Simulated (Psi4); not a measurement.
# C$_{2}$H$_{6}$Al$_{2}$O$_{2}$: interaction calculation (part 1 of 2)

C$_{2}$H$_{6}$Al$_{2}$O$_{2}$, computed with r2SCAN/aug-cc-pVDZ, RKS (Psi4 1.11).

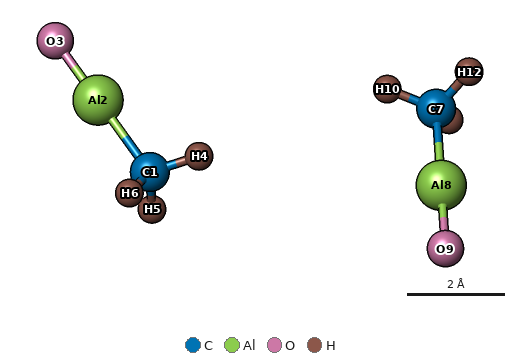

Figure 1. The input geometry (ball-and-stick view, seen at a tilt; atoms are numbered from 1 in the order of the input). Sticks mark near contacts. Bond lengths as drawn: Al–C 1.93 Å, Al–O 1.60 Å and C–H 1.09 Å.

Input file (calc.in):
```
memory 1600 mb

molecule {
  0 1
  C     -0.412520     0.498220    -0.315400
  Al     0.696680    -0.841380     0.532500
  O      1.611680    -1.946280     1.232100
  H      0.065180     1.479120    -0.263900
  H     -1.383620     0.560920     0.180800
  H     -0.577420     0.249420    -1.366100
  --
  0 1
  C      1.089310     6.030350     1.946850
  Al    -0.048820     6.489780     0.451070
  O     -0.987770     6.868580    -0.782760
  H      1.376470     4.977560     1.900040
  H      0.568830     6.204320     2.891320
  H      1.997820     6.636630     1.936860
  units angstrom
  symmetry c1
  no_reorient
  no_com
}

set basis aug-cc-pVDZ

result, w = energy('r2scan', bsse_type='nocp', return_wfn=True)
```

Run on 1 thread of AMD EPYC (Zen 3), 192 GiB of memory available, shared host.

Command:
```bash
psi4 -i calc.in -o calc.out -n 1
```

Log:
```
Psi4 1.11 release

  //>>>>>>>>>>>>>>>>>>>>>>>>>>>>>>>>>>>//
  //   ManyBody Setup: N-Body Levels 2 //
  //<<<<<<<<<<<<<<<<<<<<<<<<<<<<<<<<<<<//

    Model chemistry "(auto)" (§A):          3
        Number of 1-body computations:      2 (nocp: 2, cp: 0, vmfc_compute: 0)
        Number of 2-body computations:      1 (nocp: 1, cp: 0, vmfc_compute: 0)

    -----------------------------------------------------------------------
                               Psi4 1.11 release

    h
    h
    h

    -----------------------------------------------------------------------

    Memory:     1.5 GiB
    Threads:    1
                ecpint, einsums, f̶o̶r̶t̶e̶, gauxc, gcp, g̶d̶m̶a̶, geometric, g̶p̶u̶_̶d̶f̶c̶c̶,
                i̶n̶t̶e̶g̶r̶a̶t̶o̶r̶x̶x̶, i̶p̶i̶, libefp, m̶d̶i̶, m̶p̶2̶d̶, m̶r̶c̶c̶, ooo,
                o̶p̶e̶n̶f̶e̶r̶m̶i̶o̶n̶p̶s̶i̶4̶, pcmsolver, p̶s̶i̶4̶f̶o̶c̶k̶c̶i̶, p̶s̶i̶x̶a̶s̶,
                p̶y̶e̶i̶n̶s̶u̶m̶s̶, r̶e̶s̶p̶, s̶i̶m̶i̶n̶t̶, s̶n̶s̶m̶p̶2̶,
                v̶2̶r̶d̶m̶_̶c̶a̶s̶s̶c̶f̶

   => Loading Basis Set <=

    Name: AUG-CC-PVDZ
    Role: ORBITAL
    Keyword: BASIS

         ---------------------------------------------------------
                                   SCF
                              RKS Reference
                        1 Threads,   1525 MiB Core
         ---------------------------------------------------------

  ==> Geometry <==

    Molecular point group: c1
    Full point group: C1

    Geometry (in Bohr), charge = 0, multiplicity = 1:

       Center              X                  Y                   Z               Mass
    ------------   -----------------  -----------------  -----------------  -----------------
         C           -0.779549821274     0.941499350226    -0.596019619969    12.000000000000
         AL           1.316534397084    -1.589977767438     1.006279161806    26.981538530000
         O            3.045633801878    -3.677936163456     2.328331559177    15.994914619570
         H            0.123172348857     2.795131706687    -0.498698724508     1.007825032230
         H           -2.614662861706     1.059985178292     0.341662483483     1.007825032230
         H           -1.091165659362     0.471335490212    -2.581554859988     1.007825032230

  Running in c1 symmetry.

  Rotational constants: A =      5.32716  B =      0.09485  C =      0.09485 [cm^-1]
  Rotational constants: A = 159704.10271  B =   2843.43777  C =   2843.43708 [MHz]
  Nuclear repulsion =   83.909553177891510

  Charge       = 0
  Multiplicity = 1
  Electrons    = 30
  Nalpha       = 15
  Nbeta        = 15

  ==> Algorithm <==

  SCF Algorithm Type is DF.
  DIIS enabled.
  MOM disabled.
  Fractional occupation disabled.
  Guess Type is SAD.
  Energy threshold   = 1.00e-06
  Density threshold  = 1.00e-06
  Integral threshold = 1.00e-12

  ==> Primary Basis <==

  Basis Set: AUG-CC-PVDZ
    Blend: AUG-CC-PVDZ
    Number of shells: 44
    Number of basis functions: 100
    Number of Cartesian functions: 106
    Spherical Harmonics?: true
    Max angular momentum: 2

  ==> DFT Potential <==

   => LibXC <=

    Version 7.1.2

   => Composite Functional: R2SCAN <=

    r2SCAN Meta-GGA XC Functional  (0.1021/acs.jpclett.0c02405)

    Deriv               =              1
    GGA                 =           TRUE
    Meta                =           TRUE

    Exchange Hybrid     =          FALSE
    MP2 Hybrid          =          FALSE

   => Exchange Functionals <=

    1.0000   XC_MGGA_X_R2SCAN

   => Correlation Functionals <=

    1.0000   XC_MGGA_C_R2SCAN

   => LibXC Density Thresholds  <==

    XC_MGGA_C_R2SCAN:  1.00E-15
    XC_MGGA_X_R2SCAN:  1.00E-11

   => Molecular Quadrature <=

    Radial Scheme          =       TREUTLER
    Pruning Scheme         =           NONE
    Nuclear Scheme         =       TREUTLER

    Blocking Scheme        =         OCTREE
    BS radius alpha        =              1
    Pruning alpha          =              1
    Radial Points          =             75
    Spherical Points       =            302
    Total Points           =         131953
    Total Blocks           =           1050
    Max Points             =            256
    Max Functions          =            100
    Weights Tolerance      =       1.00E-15

   => Loading Basis Set <=

    Name: (AUG-CC-PVDZ AUX)
    Role: JKFIT
    Keyword: DF_BASIS_SCF

  ==> Integral Setup <==

  DFHelper Memory: AOs need 0.032 GiB; user supplied 0.247 GiB.
  SCF_SUBTYPE=INCORE selected. In-core MEM_DF algorithm will be used.
  Using in-core AOs.

  ==> MemDFJK: Density-Fitted J/K Matrices <==

    J tasked:                   Yes
    K tasked:                    No
    wK tasked:                   No
    Memory [MiB]:               252
    Algorithm:                 Core
    Schwarz Cutoff:           1E-12
    Mask sparsity (%):       0.0000
    Fitting Condition:        1E-10

   => Auxiliary Basis Set <=

  Basis Set: (AUG-CC-PVDZ AUX)
    Blend: AUG-CC-PVDZ-JKFIT
    Number of shells: 132
    Number of basis functions: 396
    Number of Cartesian functions: 457
    Spherical Harmonics?: true
    Max angular momentum: 3

  Cached 100.0% of DFT collocation blocks in 0.871 [GiB].

  Minimum eigenvalue in the overlap matrix is 6.2803320183E-04.
  Reciprocal condition number of the overlap matrix is 6.9269398220E-05.
    Using symmetric orthogonalization.

  ==> Pre-Iterations <==

  SCF Guess: Superposition of Atomic Densities via on-the-fly atomic UHF (no occupation information).

   -------------------------
    Irrep   Nso     Nmo
   -------------------------
     A        100     100
   -------------------------
    Total     100     100
   -------------------------

  ==> Iterations <==

                           Total Energy        Delta E     RMS |[F,P]|

   @DF-RKS iter SAD:  -356.65397078917169   -3.56654e+02   0.00000e+00
   @DF-RKS iter   1:  -356.71463374466532   -6.06630e-02   1.26460e-02 ADIIS/DIIS
   @DF-RKS iter   2:  -350.31286531868614    6.40177e+00   2.35461e-02 ADIIS/DIIS
   @DF-RKS iter   3:  -356.85414461242271   -6.54128e+00   1.00201e-02 ADIIS/DIIS
   @DF-RKS iter   4:  -357.41907972913560   -5.64935e-01   2.99932e-03 ADIIS/DIIS
   @DF-RKS iter   5:  -357.47573609140261   -5.66564e-02   9.54165e-04 ADIIS/DIIS
   @DF-RKS iter   6:  -357.47977602217600   -4.03993e-03   3.27768e-04 ADIIS/DIIS
   @DF-RKS iter   7:  -357.48000820764736   -2.32185e-04   2.62593e-04 ADIIS/DIIS
   @DF-RKS iter   8:  -357.48027104862700   -2.62841e-04   1.14249e-04 ADIIS/DIIS
   @DF-RKS iter   9:  -357.48033576449160   -6.47159e-05   5.58282e-06 DIIS
   @DF-RKS iter  10:  -357.48033594775802   -1.83266e-07   2.72942e-06 DIIS
   @DF-RKS iter  11:  -357.48033598814965   -4.03916e-08   4.86315e-08 DIIS
  Energy and wave function converged.

  ==> Post-Iterations <==

   Electrons on quadrature grid:
      Ntotal   =   30.0000038247 ; deviation = 3.825e-06

    Orbital Energies [Eh]
    ---------------------

    Doubly Occupied:

       1A    -55.780229     2A    -18.902327     3A    -10.071806
       4A     -4.080485     5A     -2.620782     6A     -2.620782
       7A     -2.612002     8A     -0.817282     9A     -0.695558
      10A     -0.410924    11A     -0.410903    12A     -0.355006
      13A     -0.259668    14A     -0.228238    15A     -0.228238

    Virtual:

      16A     -0.072902    17A     -0.033064    18A     -0.033063
      19A      0.013605    20A      0.028669    21A      0.028671
      22A      0.044450    23A      0.056559    24A      0.056561
      25A      0.060547    26A      0.081673    27A      0.081675
      28A      0.083757    29A      0.123298    30A      0.123301
      31A      0.140199    32A      0.165303    33A      0.165320
      34A      0.168200    35A      0.193892    36A      0.193901
      37A      0.209023    38A      0.264952    39A      0.275584
      40A      0.281231    41A      0.281237    42A      0.288111
      43A      0.288115    44A      0.311713    45A      0.311719
      46A      0.362114    47A      0.382666    48A      0.382669
      49A      0.394119    50A      0.394132    51A      0.421510
      52A      0.457126    53A      0.488242    54A      0.503798
      55A      0.503819    56A      0.519279    57A      0.541599
      58A      0.541616    59A      0.634435    60A      0.634443
      61A      0.650417    62A      0.684037    63A      0.742592
      64A      0.742600    65A      0.800763    66A      0.800793
      67A      0.884625    68A      0.899264    69A      0.955498
      70A      0.955510    71A      1.075340    72A      1.133079
      73A      1.133080    74A      1.161574    75A      1.161582
      76A      1.212506    77A      1.463294    78A      1.463311
      79A      1.514407    80A      1.514423    81A      1.621081
      82A      1.646140    83A      1.796813    84A      1.845277
      85A      1.845310    86A      1.856026    87A      1.944890
      88A      1.944944    89A      2.087697    90A      2.275038
      91A      2.275071    92A      2.536508    93A      2.622981
      94A      2.623050    95A      2.695193    96A      3.339355
      97A      3.339431    98A      3.479275    99A      3.496492
     100A      3.496496

    Final Occupation by Irrep:
              A
    DOCC [    15 ]
    NA   [    15 ]
    NB   [    15 ]

  @DF-RKS Final Energy:  -357.48033598814965

   => Energetics <=

    Nuclear Repulsion Energy =             83.9095531778915102
    One-Electron Energy =                -660.9094147125423433
    Two-Electron Energy =                 253.2212851140748739
    DFT Exchange-Correlation Energy =     -33.7017595675737240
    Empirical Dispersion Energy =           0.0000000000000000
    VV10 Nonlocal Energy =                  0.0000000000000000
    Total Energy =                       -357.4803359881496476

Computation Completed

Properties will be evaluated at   0.000000,   0.000000,   0.000000 [a0]

Properties computed using the SCF density matrix

 Multipole Moments:

 ------------------------------------------------------------------------------------
     Multipole            Electronic (a.u.)      Nuclear  (a.u.)        Total (a.u.)
 ------------------------------------------------------------------------------------

 L = 1.  Multiply by 2.5417464519 to convert [e a0] to [Debye]
 Dipole X            :        -34.5084019           33.2200625           -1.2883394
 Dipole Y            :         41.6734335          -40.1177518            1.5556817
 Dipole Z            :        -26.3786110           25.3935728           -0.9850383
 Magnitude           :                                                    2.2472793

 ------------------------------------------------------------------------------------

	total time  =         18 seconds =       0.30 minutes

    Psi4 run time: 0:00:18.03

    -----------------------------------------------------------------------
                               Psi4 1.11 release

    h
    h
    h

    -----------------------------------------------------------------------

    Memory:     1.5 GiB
    Threads:    1
                ecpint, einsums, f̶o̶r̶t̶e̶, gauxc, gcp, g̶d̶m̶a̶, geometric, g̶p̶u̶_̶d̶f̶c̶c̶,
                i̶n̶t̶e̶g̶r̶a̶t̶o̶r̶x̶x̶, i̶p̶i̶, libefp, m̶d̶i̶, m̶p̶2̶d̶, m̶r̶c̶c̶, ooo,
                o̶p̶e̶n̶f̶e̶r̶m̶i̶o̶n̶p̶s̶i̶4̶, pcmsolver, p̶s̶i̶4̶f̶o̶c̶k̶c̶i̶, p̶s̶i̶x̶a̶s̶,
                p̶y̶e̶i̶n̶s̶u̶m̶s̶, r̶e̶s̶p̶, s̶i̶m̶i̶n̶t̶, s̶n̶s̶m̶p̶2̶,
                v̶2̶r̶d̶m̶_̶c̶a̶s̶s̶c̶f̶

  ==> Geometry <==

    Molecular point group: c1
    Full point group: C1

    Geometry (in Bohr), charge = 0, multiplicity = 1:

       Center              X                  Y                   Z               Mass
    ------------   -----------------  -----------------  -----------------  -----------------
         C            2.058497565722    11.395709940655     3.679013307348    12.000000000000
         AL          -0.092256429445    12.263906814474     0.852398763410    26.981538530000
         O           -1.866614774944    12.979735070797    -1.479202021963    15.994914619570
         H            2.601151319909     9.406225173034     3.590555227415     1.007825032230
         H            1.074932911944    11.724465594701     5.463802941059     1.007825032230
         H            3.775332647962    12.541413095997     3.660134943354     1.007825032230

  Running in c1 symmetry.

  Rotational constants: A =      0.16874  B =      0.00688  C =      0.00662 [cm^-1]
  Rotational constants: A =   5058.60893  B =    206.27846  C =    198.44274 [MHz]
  Nuclear repulsion =   83.909695876529042

  Charge       = 0
  Multiplicity = 1
  Electrons    = 30
  Nalpha       = 15
  Nbeta        = 15

   => Molecular Quadrature <=

    Radial Scheme          =       TREUTLER
    Pruning Scheme         =           NONE
    Nuclear Scheme         =       TREUTLER

    Blocking Scheme        =         OCTREE
    BS radius alpha        =              1
    Pruning alpha          =              1
    Radial Points          =             75
    Spherical Points       =            302
    Total Points           =         131958
    Total Blocks           =           1065
    Max Points             =            256
    Max Functions          =            100
    Weights Tolerance      =       1.00E-15

  ==> MemDFJK: Density-Fitted J/K Matrices <==
```

The Psi4 run behind this (12 atoms in its input) needed 2 min (wall time) on one thread of AMD EPYC 7R43 (Zen 3). The machine was shared with other jobs, which can slow a run.
